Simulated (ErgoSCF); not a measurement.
# Two attempts at [S2]−

Wanted: the energy of [S2]−, UB3LYP/Ahlrichs VDZ.

The calculation is run with ErgoSCF 3.8.

1 further run of the same task is left out (set aside as unsound or not needed).

## Step 1: The molecule

[S2]− has 2 atoms, charge -1, and is taken as a doublet. The coordinates come from a GFN2-xTB relaxation.

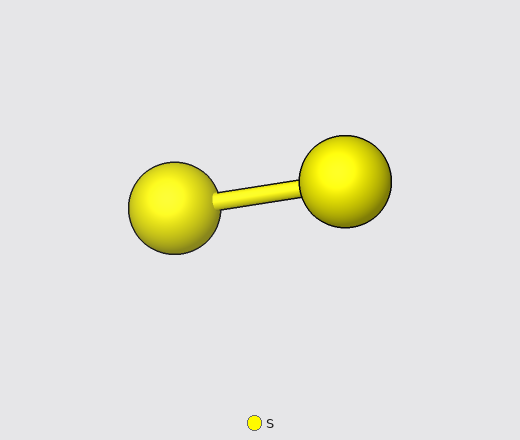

The structure, seen from a chosen angle (sulfur yellow).

## Step 2: The input as first written

job.ego reads:

```
set_nthreads("env")
molecule_inline
S      1.28227366    -1.08925704    -0.81258223
S     -1.28227366     1.08925704     0.81258223
EOF
spin_polarization = 1
charge = -1
XC.angmin = 3
basis = "Ahlrichs-VDZ"
scf.output_mulliken_pop = 1
XC.radint = 0.001
scf.max_number_of_iterations = 62
XC.type = "Turbo"
XC.angint = 3
tmpdir = "."
run "B3LYP-G"
```

Launch:

```
ergo < job.ego
```

The program printed:

```text
INMA ERGO version 3.8
[... 31 lines left out ...]
INSC nuclearEnergy, energy_2el, energy = 68.507049, 278.204735, -643.740925
[... 20 lines left out ...]
INDE PURIFICATION CONVERGED after 38 iterations
[... 24 lines left out ...]
INDE PURIFICATION CONVERGED after 29 iterations
[... 22 lines left out ...]
INSC nuclearEnergy, energy_2el, energy = 68.507049, 380.242240, -796.136261
[... 21 lines left out ...]
INDE PURIFICATION CONVERGED after 34 iterations
[... 24 lines left out ...]
INDE PURIFICATION CONVERGED after 28 iterations
[... 24 lines left out ...]
INSC nuclearEnergy, energy_2el, energy = 68.507049, 380.242219, -796.136262
[... 23 lines left out ...]
INDE PURIFICATION CONVERGED after 34 iterations
[... 26 lines left out ...]
INDE PURIFICATION CONVERGED after 28 iterations
[... 22 lines left out ...]
INSC nuclearEnergy, energy_2el, energy = 68.507049, 380.242221, -796.136262
[... 21 lines left out ...]
INDE PURIFICATION CONVERGED after 34 iterations
[... 26 lines left out ...]
INDE PURIFICATION CONVERGED after 28 iterations
[... 15 lines left out ...]
INSC SCF: dipole_moment_z [atomic units] =       0.00000152
[... 6 lines left out ...]
INSC Sum of Mulliken atomic spin densities:       1.0000000
```

Standard output:

```text
Inline main molecule with 2 atoms.
```

Run time: 14 s. Hardware: 1 thread of Intel Xeon at 2.50GHz (Skylake/Cascade Lake), shared host; peak memory 0.27 GiB.

## Step 3: Reading the log

No converged result was reached.

The cause is that the grid is far too coarse. The sound input differs in these keys, not all of which need be the cause: radint 5e-09 in place of 0.001; angular grid order 29 in place of 3.

## Step 4: Second attempt

job.ego reads:

```
set_nthreads("env")
molecule_inline
S    1.28227366  -1.08925704  -0.81258223
S   -1.28227366   1.08925704   0.81258223
EOF
basis = "Ahlrichs-VDZ"
tmpdir = "."
scf.output_mulliken_pop = 1
spin_polarization = 1
scf.max_number_of_iterations = 100
XC.type = "Turbo"
charge = -1
run "B3LYP-G"
```

Launch:

```
ergo < job.ego
```

The program printed:

```text
[...]
INDF Weighted mixed functional:
[...]
INSC Energy   1 =       -643.74481455347
[...]
INDE PURIFICATION CONVERGED after 33 iterations
[...]
INDE PURIFICATION CONVERGED after 93 iterations
[...]
INDE PURIFICATION CONVERGED after 34 iterations
[...]
INDE E(LUMO) - E(HOMO) <=          0.06275352382 =          1.70761038310 eV
[...]
INSC Energy   9 =       -796.13707912848  ( diff     -0.000000000029900 )
[...]
RESC CONVERGED after   9 iterations.
RESC FINAL ENERGY:       -796.13707912848
RESC FINAL <S2> =          0.75064267540
[...]
INSC SCF: dipole_moment_x [atomic units] =       0.00000000
INSC SCF: dipole_moment_y [atomic units] =      -0.00000000
INSC SCF: dipole_moment_z [atomic units] =      -0.00000000
[...]
```

Wall time 4.2 s (1 thread of Intel Xeon at 2.50GHz (Skylake/Cascade Lake), shared host); peak memory 0.27 GiB.

## Step 5: What came out

Level: UB3LYP/Ahlrichs VDZ.

```
    quantity          value
total energy  -796.13708 Eh
        ⟨S²⟩          0.751
```
